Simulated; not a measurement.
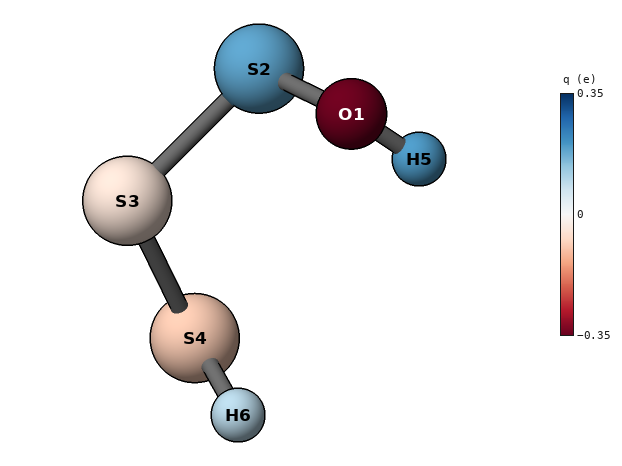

Atoms are coloured by their Mulliken charges. The geometry was computed by an optimisation with PBE-D4/def2-SVP. No frequency run is at hand to confirm it as a minimum. Properties computed with RKS PBE-D4/def2-SVP.

**Which atom carries the highest charge (most positive or least negative)?**

H5 (0.20 e).

**And the lowest?**

O1 (−0.34 e).

Give the Mulliken charges atom by atom.

| atom | value (e) |
| --- | --- |
| O1 | −0.34 |
| S2 | 0.18 |
| S3 | −0.05 |
| S4 | −0.09 |
| H5 | 0.20 |
| H6 | 0.09 |

Mulliken values depend strongly on the basis set and can even reverse the polarity of a bond.

The run behind this (6 atoms in its input) took 11 s (wall time) on 2 threads of Arm Neoverse V2. The host was shared with other jobs. The program was a development build.
